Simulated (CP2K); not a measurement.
# CH3AlF2O (SMILES C[O][Al]([F])[F]) at PM6

What is the vertical singlet–triplet gap of CH3AlF2O at PM6? 

The calculation is run with CP2K 2026.2.

9 further runs of the same task are left out: 6 that didn't finish, 3 set aside as unsound or not needed. Runs told in other sessions of the task aren't counted.

## 1. The system as given

CH3AlF2O has 8 atoms, charge 0, and is taken as a singlet. As SMILES, `C[O][Al]([F])[F]`. The coordinates come from a PBE0-D4/def2-TZVP relaxation.

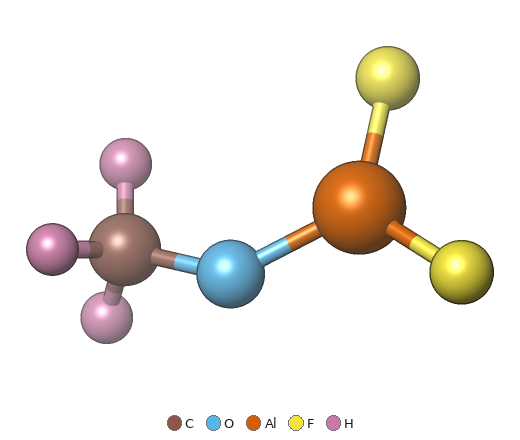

Viewed from a chosen angle; carbon brown, oxygen blue, aluminium orange, fluorine yellow, hydrogen pink.

## 2. A single-point energy at PM6

File gas.inp:

```
&global
  project_name gas
  run_type ENERGY
  print_level MEDIUM
&end
&force_eval
  method QUICKSTEP
  &dft
    ! Quickstep
    &qs
      method PM6
      eps_default 1.0E-10
      &se
        &coulomb
          cutoff [angstrom] 50
          rc_range [angstrom] 0
        &end
        &exchange
          cutoff [angstrom] 50
          rc_range [angstrom] 0
        &end
      &end
    &end
    &poisson
      periodic NONE
      poisson_solver ANALYTIC
    &end
    ! self-consistent field
    &scf
      scf_guess ATOMIC
      eps_scf 1.0E-07
      max_scf 100
      added_mos 2
      &diagonalization
        algorithm STANDARD
      &end
      &mixing
        method DIRECT_P_MIXING
        alpha 0.4
      &end
    &end
    &print
      &moments
        periodic F
        reference COM
        max_moment 1
      &end
      &mo ON
        energies T
        occupation_numbers T
        ndigits 6
        &each
          qs_scf 0
        &end
        add_last NUMERIC
      &end
      &hirshfeld OFF
      &end
    &end
  &end
  ! structure
  &subsys
    ! vacuum box
    &cell
      abc 18.7 20.1 19.8
      periodic NONE
    &end
    &coord
      C     -0.239000     0.900700     0.881500
      O     -0.459800    -0.316300     0.222600
      Al     0.227600    -1.156300    -1.035300
      F     -0.392600    -2.602700    -1.474500
      F      1.520300    -0.581200    -1.861800
      H      0.609600     1.454200     0.465200
      H     -0.042800     0.715700     1.941600
      H     -1.131100     1.528900     0.804800
    &end
    &topology
      &center_coordinates
      &end
    &end
  &end
&end
```

The run is started by

```
$ OMP_NUM_THREADS=1 cp2k.psmp -i gas.inp > gas.out 2>&1
```

The log of the run:

```text
CP2K| version string:                                       CP2K version 2026.2
[...]
 GLOBAL| Method name                                                        CP2K
[...]
 GLOBAL| Run type                                                         ENERGY
[...]
                             - Atoms:                                          8
[...]
                             - Spherical basis functions:                     28
[...]
 Number of electrons:                                                         30
[...]
     1 P_Mix/Diag. 0.40E+00    0.0     0.76142352       -47.7436363372 -4.77E+01
[...]
    20 DIIS/Diag.  0.27E-07    0.0     0.00000007       -53.4136186130 -1.14E-13
  *** SCF run converged in    20 steps ***
  Core-core repulsion energy [eV]:                           1892.95999525212756
  Core Hamiltonian energy [eV]:                             -2475.82896764121688
  Two-electron integral energy [eV]:                        -1741.17901371152720
  Electronic energy [eV]:                                   -3346.41847449698025
  Total energy [eV]:                                        -1453.45847924485270
  Atomic reference energy [eV]:                              1442.30345590756679
  Heat of formation [kcal/mol]:                              -257.24096961658819
[...]
 SE_DIPOLE| Moment [Debye]          0.00507931      -2.31378445      -1.65857774
 SE_DIPOLE| Derivative [a.u.]       0.00000000       0.00000000       0.00000000
 ENERGY| Total FORCE_EVAL ( QS ) energy [hartree]            -53.413618612956256
[...]
```

Run time: 0.22 s. Hardware: 1 thread of Arm Neoverse V2, shared host.

## 3. The triplet, same level

File calc.inp:

```
&FORCE_EVAL
  METHOD QS
  &DFT
    MULTIPLICITY 3
    UNRESTRICTED_KOHN_SHAM T
    &QS
      METHOD PM6
      EPS_DEFAULT 1.0E-10
      &SE
        &COULOMB
          CUTOFF [angstrom] 50
          RC_RANGE [angstrom] 0
        &END
        &EXCHANGE
          CUTOFF [angstrom] 50
          RC_RANGE [angstrom] 0
        &END
      &END
    &END
    &POISSON
      PERIODIC NONE
      POISSON_SOLVER ANALYTIC
    &END
    &SCF
      SCF_GUESS ATOMIC
      EPS_SCF 1.0E-07
      MAX_SCF 100
      ADDED_MOS 2
      &DIAGONALIZATION
        ALGORITHM STANDARD
      &END
      &MIXING
        METHOD DIRECT_P_MIXING
        ALPHA 0.4
      &END
    &END
    &PRINT
      &MOMENTS
        PERIODIC F
        REFERENCE COM
        MAX_MOMENT 1
      &END
      &MO ON
        ENERGIES T
        OCCUPATION_NUMBERS T
        NDIGITS 6
        &EACH
          QS_SCF 0
        &END
        ADD_LAST NUMERIC
      &END
      &HIRSHFELD OFF
      &END
    &END
  &END
  &SUBSYS
    &CELL
      ABC 18.7 20.1 19.8
      PERIODIC NONE
    &END
    &COORD
      C     -0.239000     0.900700     0.881500
      O     -0.459800    -0.316300     0.222600
      Al     0.227600    -1.156300    -1.035300
      F     -0.392600    -2.602700    -1.474500
      F      1.520300    -0.581200    -1.861800
      H      0.609600     1.454200     0.465200
      H     -0.042800     0.715700     1.941600
      H     -1.131100     1.528900     0.804800
    &END
    &TOPOLOGY
      &CENTER_COORDINATES
      &END
    &END
  &END
&END
&GLOBAL
  PROJECT_NAME calc
  RUN_TYPE ENERGY
  PRINT_LEVEL MEDIUM
&END
```

The run is started by

```
$ OMP_NUM_THREADS=1 cp2k.psmp -i calc.inp -o calc.out
```

The log of the run:

```text
CP2K| version string:                                       CP2K version 2026.2
[...]
 GLOBAL| Method name                                                        CP2K
[...]
 GLOBAL| Run type                                                         ENERGY
[...]
                             - Atoms:                                          8
[...]
                             - Spherical basis functions:                     28
[...]
 Number of electrons:                                                         16
[...]
     1 P_Mix/Diag. 0.40E+00    0.0     0.40374951       -47.7436363372 -4.77E+01
[...]
    29 DIIS/Diag.  0.89E-07    0.0     0.00000008       -53.2717228143 -5.47E-13
  *** SCF run converged in    29 steps ***
  Core-core repulsion energy [eV]:                           1892.95999525212756
  Core Hamiltonian energy [eV]:                             -2457.88643303099389
  Two-electron integral energy [eV]:                        -1769.34172084380134
  Electronic energy [eV]:                                   -3342.55729345289456
  Total energy [eV]:                                        -1449.59729820076677
  Atomic reference energy [eV]:                              1442.30345590756679
  Heat of formation [kcal/mol]:                              -168.20001240712392
[...]
 SE_DIPOLE| Moment [Debye]          0.86029263      -2.04532855      -2.28567753
 SE_DIPOLE| Derivative [a.u.]       0.00000000       0.00000000       0.00000000
 ENERGY| Total FORCE_EVAL ( QS ) energy [hartree]            -53.271722814328740
[...]
```

Run time: 0.26 s. Hardware: 1 thread of Arm Neoverse V2, shared host.

## 4. Results

At PM6:

| quantity | value |
| --- | --- |
| singlet: total energy | -53.41362 Eh |
| singlet: dipole moment | 2.85 D |
| singlet: HOMO energy | -11.13 eV |
| singlet: LUMO energy | 0.97 eV |
| singlet: HOMO–LUMO gap | 12.09 eV |
| singlet: heat of formation | -257.2 kcal/mol |
| triplet: total energy | -53.27172 Eh |
| triplet: dipole moment | 3.19 D |
| triplet: HOMO energy (highest over α and β) | -7.21 eV |
| triplet: LUMO energy (lowest over α and β) | -2.62 eV |
| triplet: heat of formation | -168.2 kcal/mol |
| vertical energy of the triplet above the singlet | 3.861 eV |

In words: At this shape the triplet lies 3.86 eV (373 kJ/mol) above the singlet.
